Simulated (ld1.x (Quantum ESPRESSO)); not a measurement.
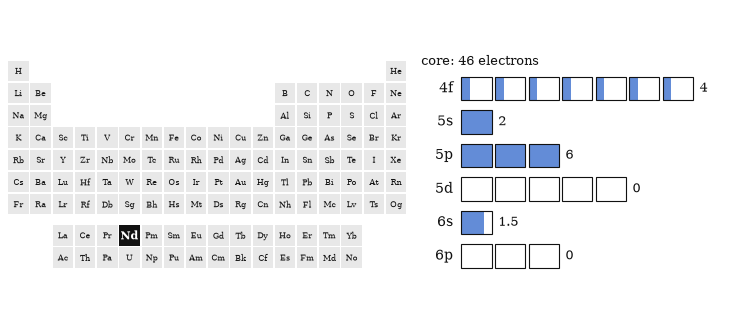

Left, the place of neodymium in the periodic table; right, the valence shells of the reference configuration: a box for each of the 2l + 1 orbitals, shaded by the share of the shell that is filled, with the electron count at the right.

## Pseudopotential generation: Nd (part 1 of 3)

Neodymium (Nd, Z = 60), core [Kr] 4d10, reference valence 4f4 5s2 5p6 5d0 6s1.5 6p0 (an ion of charge +0.5), valence charge 14. Computed at this level: PAW potential, PBE, fully relativistic, made with ld1.x (Quantum ESPRESSO) 7.5.

**Input file**
```
 &input
   title='Nd', zed=60., rel=2, dft='PBE', iswitch=3,
   config='[Xe] 4f4 5d0 6s1.5 6p0', rel_dist='average',
   nld=7, rlderiv=3.30, eminld=-5.0, emaxld=5.0, deld=0.02
 /
 &inputp
   pseudotype=3, lpaw=.true., tm=.true., lloc=-1, rcloc=1.55,
   nlcc=.true., rcore=1.20,
   which_augfun='PSQ', rmatch_augfun_nc=.true.,
   file_pseudopw='Nd.UPF', file_wfcaegen='ae.wfc', file_wfcncgen='nc.wfc', file_beta='beta', file_chi='chi', file_wfcusgen='us.wfc'
 /
8
5S  1  0   2.00   0.00  2.40  2.50  0.0
6S  2  0   1.50   0.00  2.40  2.50  0.0
5P  2  1   6.00   0.00  2.88  3.06  0.0
6P  3  1   0.00   0.00  2.88  3.06  0.0
5D  3  2   0.00   0.00  2.30  2.55  0.0
5D  3  2   0.00   3.40  2.30  2.55  0.0
4F  4  3   4.00   0.00  1.60  1.95  0.0
4F  4  3   0.00   0.35  1.60  1.95  0.0
 &test
   configts(1)='4f4 5s2 5p6 5d0 6s1.5 6p0'
 /
```

**Input of the test run**
```
 &input
   title='Nd', zed=60., rel=2, dft='PBE', iswitch=2,
   config='[Xe] 4f4 5d0 6s1.5 6p0', rel_dist='average'
 /
 &test
   file_pseudo='Nd.UPF', nconf=8,
   configts(1)='4f4 5s2 5p6 5d0 6s1.5 6p0',
   configts(2)='4f4 5s2 5p6 5d0 6s2 6p0',
   configts(3)='4f4 5s2 5p6 5d0 6s1 6p0',
   configts(4)='4f4 5s2 5p6 5d0 6s0 6p0',
   configts(5)='4f4 5s2 5p6 5d1 6s1 6p0',
   configts(6)='4f4 5s2 5p6 5d0 6s0 6p1',
   configts(7)='4f4 5s2 5p6 5d0 6s1 6p1',
   configts(8)='4f4 5s1 5p6 5d0 6s2 6p0'
 /
```

Hardware: 1 CPU thread, shared host.

Command:
```bash
ld1.x < Nd.in > Nd.out
```

**The program's output**
```
     Program LD1 v.7.5
     --------------------------- All-electron run ----------------------------

     Nd
     dirac relativistic calculation

     atomic number is 60.00
     dft =PBE   lsd =0 sic =0 latt =0  beta=0.20 tr2=1.0E-14
     Exchange-correlation= PBE
                           (   1   4   3   4   0   0   0)
     mesh =1257 r(mesh) = 100.04854 a.u. xmin = -7.00 dx = 0.01250
     1 Ry =  13.60569312 eV, c = 137.03599908

     n l j   nl                  e(Ry)          e(Ha)          e(eV)
     Spin orbit split results
     1 0 0.5 1S 1( 2.00)     -3187.3529     -1593.6765    -43366.1455
     2 0 0.5 2S 1( 2.00)      -515.4708      -257.7354     -7013.3368
     2 1 0.5 2P 1( 2.00)      -487.6453      -243.8227     -6634.7525
     2 1 1.5 2P 1( 4.00)      -449.4200      -224.7100     -6114.6707
     3 0 0.5 3S 1( 2.00)      -111.9934       -55.9967     -1523.7478
     3 1 0.5 3P 1( 2.00)      -100.1186       -50.0593     -1362.1830
     3 1 1.5 3P 1( 4.00)       -92.4875       -46.2438     -1258.3571
     4 0 0.5 4S 1( 2.00)       -22.4362       -11.2181      -305.2607
     4 1 0.5 4P 1( 2.00)       -17.9558        -8.9779      -244.3015
     4 1 1.5 4P 1( 4.00)       -16.3016        -8.1508      -221.7942
     3 2 1.5 3D 1( 4.00)       -71.8238       -35.9119      -977.2130
     3 2 2.5 3D 1( 6.00)       -70.1744       -35.0872      -954.7717
     5 0 0.5 5S 1( 2.00)        -3.1783        -1.5891       -43.2429
     5 1 0.5 5P 1( 2.00)        -1.9867        -0.9933       -27.0303
     5 1 1.5 5P 1( 4.00)        -1.7646        -0.8823       -24.0087
     4 2 1.5 4D 1( 4.00)        -8.9427        -4.4713      -121.6713
     4 2 2.5 4D 1( 6.00)        -8.6504        -4.3252      -117.6952
     4 3 2.5 4F 1( 1.71)        -0.3514        -0.1757        -4.7815
     4 3 3.5 4F 1( 2.29)        -0.3218        -0.1609        -4.3777
     5 2 1.5 5D 1( 0.00)        -0.3386        -0.1693        -4.6071
     5 2 2.5 5D 1( 0.00)        -0.3247        -0.1624        -4.4182
     6 0 0.5 6S 1( 1.50)        -0.4245        -0.2122        -5.7752
     6 1 0.5 6P 1( 0.00)        -0.2438        -0.1219        -3.3174
     6 1 1.5 6P 1( 0.00)        -0.2270        -0.1135        -3.0887
     Averaged results
     1 0     1S 1( 2.00)     -3187.3529     -1593.6765    -43366.1455
     2 0     2S 1( 2.00)      -515.4708      -257.7354     -7013.3368
     2 1     2P 1( 6.00)      -462.1618      -231.0809     -6288.0313
     3 0     3S 1( 2.00)      -111.9934       -55.9967     -1523.7478
     3 1     3P 1( 6.00)       -95.0312       -47.5156     -1292.9657
     4 0     4S 1( 2.00)       -22.4362       -11.2181      -305.2607
     4 1     4P 1( 6.00)       -16.8530        -8.4265      -229.2966
     3 2     3D 1(10.00)       -70.8342       -35.4171      -963.7482
     5 0     5S 1( 2.00)        -3.1783        -1.5891       -43.2429
     5 1     5P 1( 6.00)        -1.8386        -0.9193       -25.0159
     4 2     4D 1(10.00)        -8.7673        -4.3837      -119.2857
     4 3     4F 1( 4.00)        -0.3345        -0.1672        -4.5508
     5 2     5D 1( 0.00)        -0.3303        -0.1651        -4.4937
     6 0     6S 1( 1.50)        -0.4245        -0.2122        -5.7752
     6 1     6P 1( 0.00)        -0.2326        -0.1163        -3.1650

     final scf error:  3.6E-15 reached in  37 iterations

     Etot =  -19259.589043 Ry,   -9629.794522 Ha, -262040.058201 eV

     Ekin =   20772.238889 Ry,   10386.119445 Ha,  282620.707805 eV
     Encl =  -47047.844876 Ry,  -23523.922438 Ha, -640118.539486 eV
     Eh   =    7462.105612 Ry,    3731.052806 Ha,  101527.119002 eV
     Exc  =    -446.088668 Ry,    -223.044334 Ha,   -6069.345521 eV

     normalization and overlap integrals

     s(1S/1S) =  1.000000  <r> =   0.0236  <r2> =    0.0008  r(max) =   0.0151
     s(2S/2S) =  1.000000  <r> =   0.1005  <r2> =    0.0120  r(max) =   0.0857
     s(2P/2P) =  1.000000  <r> =   0.0842  <r2> =    0.0088  r(max) =   0.0651
     s(2P/2P) =  1.000000  <r> =   0.0906  <r2> =    0.0100  r(max) =   0.0702
     s(3S/3S) =  1.000000  <r> =   0.2659  <r2> =    0.0809  r(max) =   0.2449
     s(3P/3P) =  1.000000  <r> =   0.2556  <r2> =    0.0760  r(max) =   0.2301
     s(3P/3P) =  1.000000  <r> =   0.2681  <r2> =    0.0833  r(max) =   0.2419
     s(4S/4S) =  1.000000  <r> =   0.6073  <r2> =    0.4163  r(max) =   0.5659
     s(4P/4P) =  1.000000  <r> =   0.6237  <r2> =    0.4427  r(max) =   0.5730
     s(4P/4P) =  1.000000  <r> =   0.6519  <r2> =    0.4834  r(max) =   0.5949
     s(3D/3D) =  1.000000  <r> =   0.2394  <r2> =    0.0676  r(max) =   0.1956
     s(3D/3D) =  1.000000  <r> =   0.2433  <r2> =    0.0697  r(max) =   0.1980
     s(5S/5S) =  1.000000  <r> =   1.4737  <r2> =    2.4436  r(max) =   1.3240
     s(5P/5P) =  1.000000  <r> =   1.6654  <r2> =    3.1506  r(max) =   1.4451
     s(5P/5P) =  1.000000  <r> =   1.7568  <r2> =    3.5091  r(max) =   1.5192
     s(4D/4D) =  1.000000  <r> =   0.7013  <r2> =    0.5711  r(max) =   0.6176
     s(4D/4D) =  1.000000  <r> =   0.7114  <r2> =    0.5876  r(max) =   0.6254
     s(4F/4F) =  1.000000  <r> =   1.1062  <r2> =    1.7247  r(max) =   0.6575
     s(4F/4F) =  1.000000  <r> =   1.1284  <r2> =    1.8116  r(max) =   0.6657
     s(5D/5D) =  1.000000  <r> =   3.0133  <r2> =   11.0078  r(max) =   2.1829
     s(5D/5D) =  1.000000  <r> =   3.0921  <r2> =   11.5957  r(max) =   2.2104
     s(6S/6S) =  1.000000  <r> =   4.2116  <r2> =   19.9950  r(max) =   3.6901
     s(6P/6P) =  1.000000  <r> =   5.3325  <r2> =   32.1670  r(max) =   4.5638
     s(6P/6P) =  1.000000  <r> =   5.5772  <r2> =   35.1451  r(max) =   4.7978

     ------------------------ End of All-electron run ------------------------

     --------------------- Generating PAW atomic setup --------------------

      Generating local potential from pseudized AE potential:
      Matching radius rcloc =   1.5500

      Local pseudo, rcloc= 1.538 Estimated cut-off energy=    10.40 Ry

      Computing core charge for nlcc:

       r > 1.21 : true rho core
       r < 1.21 : rho core = a sin(br)/r    a=   7.26  b=   2.28

      Integrated core pseudo-charge :   4.69

     Fully relativistic calculation: |psi|^2

     Wfc 5S LC norm =  0.99978016 SC norm =  0.00021982 missing  0.00000002
     Speed at rcutus      0.411 a.u.,  v/c =  0.002999,  (v/c)^2 = -0.00000899

     Wfc 6S LC norm =  0.99997309 SC norm =  0.00002518 missing  0.00000173
     Speed at rcutus      0.399 a.u.,  v/c =  0.002910,  (v/c)^2 =  0.00000847

     Wfc 5P LC norm =  0.99982792 SC norm =  0.00017203 missing  0.00000004
     Speed at rcutus      0.226 a.u.,  v/c =  0.001649,  (v/c)^2 = -0.00000272

     Wfc 5P LC norm =  0.99984459 SC norm =  0.00015521 missing  0.00000020
     Speed at rcutus      0.233 a.u.,  v/c =  0.001701,  (v/c)^2 = -0.00000289

     Wfc 6P LC norm =  0.99998364 SC norm =  0.00001597 missing  0.00000039
     Speed at rcutus      0.299 a.u.,  v/c =  0.002184,  (v/c)^2 =  0.00000477

     Wfc 6P LC norm =  0.99998484 SC norm =  0.00001275 missing  0.00000241
     Speed at rcutus      0.263 a.u.,  v/c =  0.001918,  (v/c)^2 =  0.00000368

     Wfc 5D LC norm =  0.99994507 SC norm =  0.00005489 missing  0.00000004
     Speed at rcutus      0.642 a.u.,  v/c =  0.004682,  (v/c)^2 =  0.00002192

     Wfc 5D LC norm =  0.99994788 SC norm =  0.00004899 missing  0.00000313
     Speed at rcutus      0.640 a.u.,  v/c =  0.004673,  (v/c)^2 =  0.00002184

     Wfc 4F LC norm =  0.99962927 SC norm =  0.00037073 missing  0.00000000
     Speed at rcutus      0.630 a.u.,  v/c =  0.004600,  (v/c)^2 =  0.00002116

     Wfc 4F LC norm =  0.99963723 SC norm =  0.00036251 missing  0.00000027
     Speed at rcutus      0.644 a.u.,  v/c =  0.004700,  (v/c)^2 =  0.00002209
      Wfc-us  5S rcutus= 2.474  Estimated cut-off energy=     9.13 Ry
      Wfc-us  6S rcutus= 2.474  Estimated cut-off energy=    18.51 Ry
      Wfc-us  5P rcutus= 3.098  Estimated cut-off energy=     9.17 Ry
      Wfc-us  5P rcutus= 3.098  Estimated cut-off energy=     9.07 Ry
      Wfc-us  6P rcutus= 3.098  Estimated cut-off energy=    17.22 Ry
      Wfc-us  6P rcutus= 3.098  Estimated cut-off energy=    17.02 Ry
      Wfc-us  5D rcutus= 2.536  Estimated cut-off energy=    17.49 Ry
      Wfc-us  5D rcutus= 2.536  Estimated cut-off energy=    17.45 Ry
      Wfc-us  5D rcutus= 2.536  Estimated cut-off energy=    33.60 Ry
      Wfc-us  5D rcutus= 2.536  Estimated cut-off energy=    33.43 Ry
      Wfc-us  4F rcutus= 1.926  Estimated cut-off energy=    42.94 Ry
      Wfc-us  4F rcutus= 1.926  Estimated cut-off energy=    42.89 Ry
      Wfc-us  4F rcutus= 1.926  Estimated cut-off energy=    69.78 Ry
      Wfc-us  4F rcutus= 1.926  Estimated cut-off energy=    68.90 Ry

     Required augmentation: PSQ   radius:    3.060000

     Q pseudized with Bessel functions
     Expected ecutrho=     231.2271 due to l1=  2   l2=  3

     Estimated PAW energy = -538.764248 Ryd

     The PAW screened D coefficients
     9.21948     5.71043     0.00000     0.00000     0.00000     0.00000
     0.00000     0.00000     0.00000     0.00000     0.00000     0.00000
     0.00000     0.00000
     5.71043     3.27232     0.00000     0.00000     0.00000     0.00000
     0.00000     0.00000     0.00000     0.00000     0.00000     0.00000
     0.00000     0.00000
     0.00000     0.00000    -0.28454     0.00000     1.60341     0.00000
     0.00000     0.00000     0.00000     0.00000     0.00000     0.00000
     0.00000     0.00000
     0.00000     0.00000     0.00000     0.16500     0.00000     1.47293
     0.00000     0.00000     0.00000     0.00000     0.00000     0.00000
     0.00000     0.00000
     0.00000     0.00000     1.60341     0.00000     1.90687     0.00000
     0.00000     0.00000     0.00000     0.00000     0.00000     0.00000
     0.00000     0.00000
     0.00000     0.00000     0.00000     1.47293     0.00000     1.46679
     0.00000     0.00000     0.00000     0.00000     0.00000     0.00000
     0.00000     0.00000
     0.00000     0.00000     0.00000     0.00000     0.00000     0.00000
     0.28304     0.00000     0.67638     0.00000     0.00000     0.00000
     0.00000     0.00000
     0.00000     0.00000     0.00000     0.00000     0.00000     0.00000
     0.00000     0.27922     0.00000     0.65216     0.00000     0.00000
     0.00000     0.00000
     0.00000     0.00000     0.00000     0.00000     0.00000     0.00000
     0.67638     0.00000     0.74521     0.00000     0.00000     0.00000
     0.00000     0.00000
     0.00000     0.00000     0.00000     0.00000     0.00000     0.00000
     0.00000     0.65216     0.00000     0.77047     0.00000     0.00000
     0.00000     0.00000
     0.00000     0.00000     0.00000     0.00000     0.00000     0.00000
     0.00000     0.00000     0.00000     0.00000    -0.96141     0.00000
    -0.58353     0.00000
     0.00000     0.00000     0.00000     0.00000     0.00000     0.00000
     0.00000     0.00000     0.00000     0.00000     0.00000    -0.93747
     0.00000    -0.54598
     0.00000     0.00000     0.00000     0.00000     0.00000     0.00000
     0.00000     0.00000     0.00000     0.00000    -0.58353     0.00000
    -0.89261     0.00000
     0.00000     0.00000     0.00000     0.00000     0.00000     0.00000
     0.00000     0.00000     0.00000     0.00000     0.00000    -0.54598
     0.00000    -0.70209
```

(Continued in part 2.) Outcome of the run: generated.

The calculation behind this needed 6.4 s of wall time on one thread (processor not recorded).
